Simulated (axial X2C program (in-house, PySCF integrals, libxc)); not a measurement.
## TeN: relativistic diatomic calculation

TeN, single determinant with Ω = 3/2 (not the lowest found). Computed at this level: PBE0, two-component X2C with atomic mean-field Coulomb and Gaunt terms, Te dyall-cv3z, N dyall-av3z (cores contracted) (axial X2C program (in-house, PySCF integrals, libxc)).

## Input file
```
{"zs": [52, 7], "q": 0, "bas": ["dyall-cv3z", "dyall-av3z"], "levels": ["PBE0", "HF", "B3LYP"], "cc": true, "r0": 1.88, "thr": -1.0, "nmax": 90, "npts": 10, "nst": 2, "ntry": 6}
```

The line is the task of a batch: nuclear charges, charge, bases, the levels to run, a first guess of the distance and further settings. This report covers PBE0 with spin-orbit coupling. The log is that of the reference distance 1.872 Å.

Hardware: 1 thread of AMD EPYC (Zen 4), 24 GiB of memory available, shared host.

The run was one of a batch that the task file lists, launched with:
```bash
python <driver script> task.json out
```

## Output
```
two-component X2C + atomic mean field  PBE0
basis functions 181  fitting functions 920  grid points 5075
iter        total energy     max residual
   1      -6845.067059964     8.42e-01
   2      -6845.255892764     9.54e-03
   3      -6845.256207592     7.08e-03
   4      -6845.256438052     1.55e-03
   5      -6845.256460920     8.98e-04
   6      -6845.256469554     1.71e-04
   7      -6845.256470335     1.30e-04
   8      -6845.256471458     1.37e-04
   9      -6845.256472480     6.76e-05
  10      -6845.256472533     2.23e-05
  11      -6845.256472540     6.10e-06
converged
one-electron -9591.30750941  Coulomb 2831.14977339  exact exchange -45.28345815  xc functional -138.66367797  nuclear repulsion 102.89556879  atomic mean-field constant -4.04716920
```

## The points of the curve

```
R (Å)   E (hartree)  dipole (D; origin at the first atom, positive when the second is positive)  highest filled (eV)  lowest empty (eV)
1.629  −6845.216219                                                                       −2.79                −5.50              −3.61
1.704  −6845.242495                                                                       −2.79                −5.71              −3.84
1.760  −6845.252614                                                                       −2.76                −5.86              −4.01
1.816  −6845.256718                                                                       −2.71                −6.00              −4.20
1.872  −6845.256473                                                                       −2.60                −6.12              −4.41
1.938  −6845.252693                                                                       −2.42                −6.21              −4.60
2.003  −6845.246838                                                                       −2.24                −6.26              −4.71
2.087  −6845.237740                                                                       −2.02                −6.30              −4.78
2.190  −6845.225655                                                                       −1.79                −6.33              −4.81
```

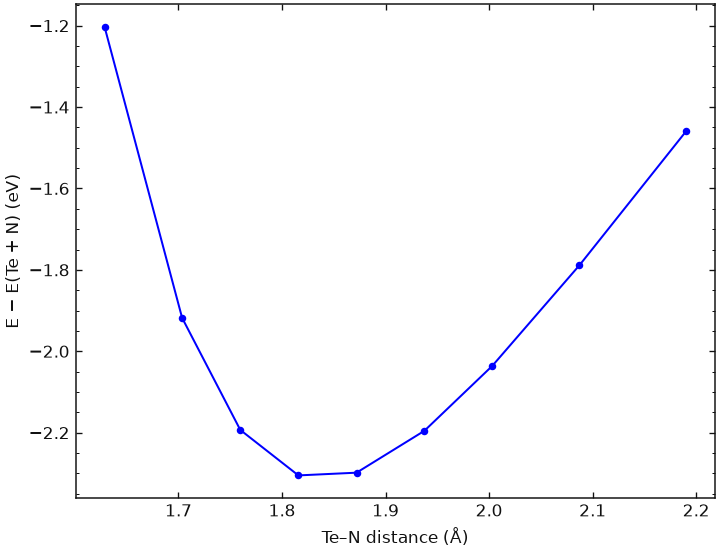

**Figure 1.** Energy at 9 bond lengths, for one set of occupations held fixed; the line joins the points. A polynomial of degree 6 through 9 points gives rₑ = 1.839 Å, ωₑ = 818.5 cm⁻¹, ωₑxₑ = 10 cm⁻¹ and Bₑ = 0.3942 cm⁻¹. The minimum lies 2.31 eV below Te + N, each computed as one determinant at the same level.

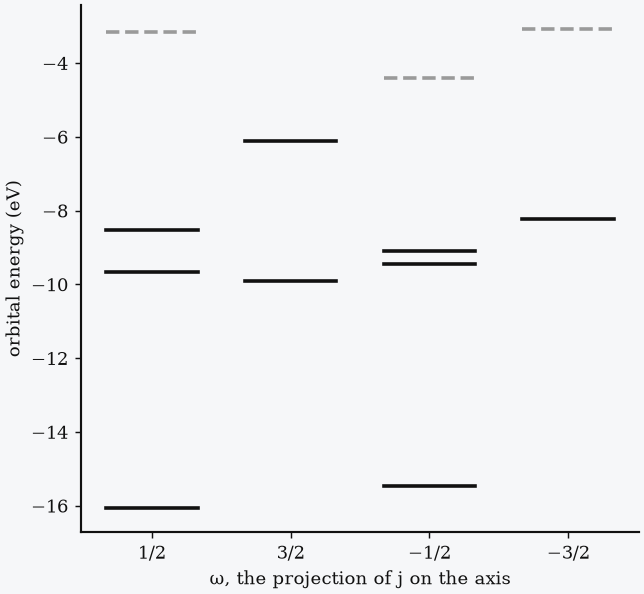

**Figure 2.** Orbital energies near the frontier at 1.87 Å, filled (solid) and empty (dashed). The highest filled spinor (3/2; 61 % Te p, 23 % N p) lies at −6.12 eV, the lowest empty one (−1/2; 50 % Te p, 34 % N p) at −4.41 eV.

## Key numbers

- outcome: converged
- bond length rₑ: 1.839 Å
- ωₑ: 818.5 cm⁻¹
- energy at the minimum: −6845.25703 hartree
- depth below the fragments: 2.31 eV
- wall time: 8.8 s
- peak memory: 0.7 GiB

## Notes

Limits: 9 of the 10 points asked for were kept.
